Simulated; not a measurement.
## Electronic structure of BH5NSi (doublet) in real space

```json
{"atom": "N", "x (Å)": "-0.7721", "y (Å)": "0.4364", "z (Å)": "-1.5542"}
{"atom": "B", "x (Å)": "-0.7226", "y (Å)": "-0.0282", "z (Å)": "-0.2664"}
{"atom": "Si", "x (Å)": "-2.0832", "y (Å)": "-0.7126", "z (Å)": "1.0206"}
{"atom": "H", "x (Å)": "-1.6209", "y (Å)": "0.5035", "z (Å)": "-2.0971"}
{"atom": "H", "x (Å)": "0.0415", "y (Å)": "0.7484", "z (Å)": "-2.0598"}
{"atom": "H", "x (Å)": "-1.7340", "y (Å)": "-2.1001", "z (Å)": "1.4167"}
{"atom": "H", "x (Å)": "-3.4848", "y (Å)": "-0.7371", "z (Å)": "0.5054"}
{"atom": "H", "x (Å)": "-2.0766", "y (Å)": "0.1305", "z (Å)": "2.2425"}
```

The calculation used UKS BHLYP-D4/def2-SVP.

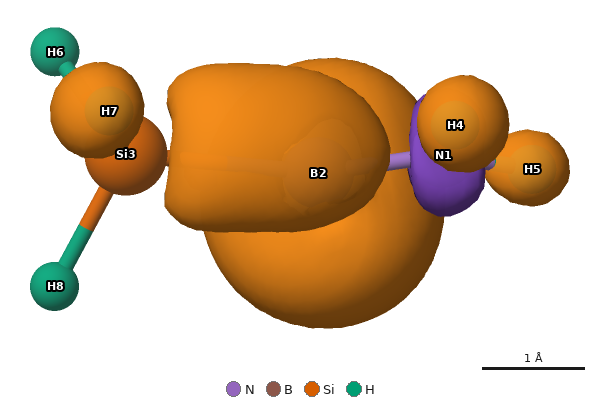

Figure 1. Isosurfaces of the spin density (α minus β) at +0.02 (orange) and −0.02 e/Å³ (purple), seen from one side.

Question: Describe the spin distribution.

Answer: The unpaired spin (1 electron) lies mostly on B2 (about 0.7) and Si3 (about 0.1), in electrons by Hirshfeld's partition.

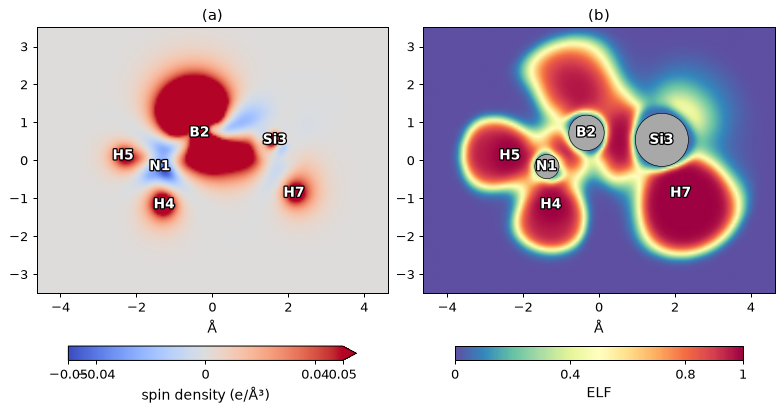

Figure 2. (a) spin density; (b) ELF on the plane of atoms B2, N1 and H5. Grey discs cover the atomic cores in the ELF map.

Question: Interpret the plot.

Answer:
- The section cuts through N, B, Si and H sites.
- B–N (1.37 Å): the ELF peaks at about 0.95 between the atoms: a polar covalent bond.
- Si–B (1.99 Å): the ELF peaks at about 1 between the atoms: a shared electron pair.
- N–H (1.01 Å): the ELF climbs to about 1 towards the hydrogen, as it does in any bond to H; a covalent bond by its length.
- Si–H (1.49 Å): the ELF climbs to about 1 towards the hydrogen.
- The ELF also peaks beside B2, away from the bonds: non-bonding electrons, paired or unpaired.

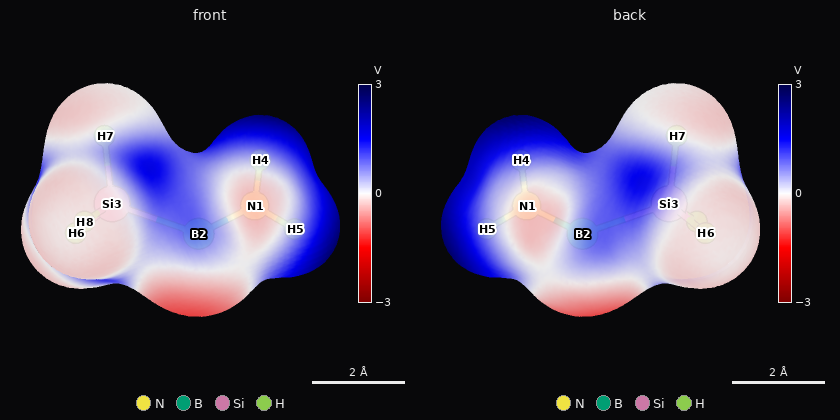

Figure 3. The molecular electrostatic potential painted on the density surface at 0.004 e/bohr³, seen from the front and from behind; the colour scale runs from red (negative) to blue (positive).

Question: Which sites attract a positive test charge, and which a negative one?

Answer: A positive charge is drawn to the negative regions and a negative charge to the positive ones. The most negative region (about −1.0 V) lies over N1, the most positive (about +2.6 V) over H4 and H5. N1 is a likely acceptor of a hydrogen bond.

Run time: the BHLYP-D4/def2-SVP relaxation behind this (8 atoms in its input) took 9.2 s on one thread of AMD EPYC 9R45 (Zen 5), with a peak memory of 0.18 GiB. The command was `dft run input.yaml --threads 1 --pin off --max-ram 2048MiB --backend cpu --events-out ev --progress --plain --runs-dir out`. The host was shared, so the time is rough. The program was a development build.
